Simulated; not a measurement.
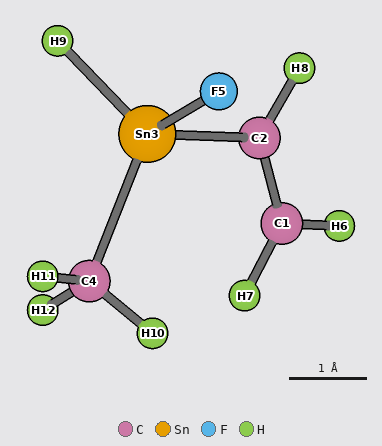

**Figure 1.** The input geometry (ball-and-stick view, seen at a tilt; atoms are numbered from 1 in the order of the input). Sticks mark near contacts.

# Single-point calculation of C₃H₇FSn

The run: single-point calculation of C₃H₇FSn, SMILES C=[CH][SnH]([CH3])[F]. Method and program: RKS wB97X/STO-3G.

The geometry comes from this level: PBE0-D4/def2-TZVP.

## Input
```yaml
crystal:
  periodic: [true, true, true]
  atoms:
    - {symbol: C, position_ang: [-2.044548, -0.400629, -0.066999]}
    - {symbol: C, position_ang: [-1.328618, 0.118828, 0.923564]}
    - {symbol: Sn, position_ang: [0.774891, 0.315301, 0.790179]}
    - {symbol: C, position_ang: [1.520616, -0.224112, -1.126013]}
    - {symbol: F, position_ang: [1.121786, 2.213675, 0.940764]}
    - {symbol: H, position_ang: [-3.125107, -0.505392, -0.002365]}
    - {symbol: H, position_ang: [-1.594409, -0.744748, -0.994689]}
    - {symbol: H, position_ang: [-1.834618, 0.448908, 1.827288]}
    - {symbol: H, position_ang: [1.626219, -0.340818, 2.118074]}
    - {symbol: H, position_ang: [0.955914, 0.299876, -1.897001]}
    - {symbol: H, position_ang: [2.569322, 0.063896, -1.195009]}
    - {symbol: H, position_ang: [1.435655, -1.299883, -1.283695]}
basis:
  gaussian: {orbitals: STO-3G}
hamiltonian: {xc: {name: wB97X}}
```

Launch command:
```bash
dft run in.yaml --threads 4 --pin off --events-out ev --progress --plain --max-ram 10444MiB
```

## Output
```
Error: YAML parse error: error: line 2 column 3: crystal: missing field `lattice` (a structure is typed as `lattice` and `atoms`, a molecule's as `atoms` in Å alone, or read from a run's directory, `checkpoint`)
 --> <input>:2:3
  |
1 | crystal:
2 |   periodic: [true, true, true]
  |   ^ crystal: missing field `lattice` (a structure is typed as `lattice` and `atoms`, a molecule's as `atoms` in Å alone, or read from a run's directory, `checkpoint`)
3 |   atoms:
4 |     - {symbol: C, position_ang: [-2.044548, -0.400629, -0.066999]}
  |
```

## Outcome

```csv
quantity,value
outcome,refused by the program
hardware,"4 threads of AMD EPYC, 15 GiB of memory available, shared host"
```

## Diagnosis

A setting was made wrong on purpose: periodic. The program refused the input: “YAML parse error: error: line 2 column 3: crystal: missing field `lattice` (a structure is typed as `lattice` and `atoms`, a molecule's as `atoms` in Å alone, or read from a run's directory, `checkpoint`) --> <input>:2:3 | 1 | crystal: 2 | periodic: [true, true, true] | ^ crystal: missing field `lattice` (a structure …”

The run behind this (12 atoms in its input) lasted 0.05 s of wall time on 4 threads of AMD EPYC 9R45. The machine was shared with other jobs. The program was a development build.
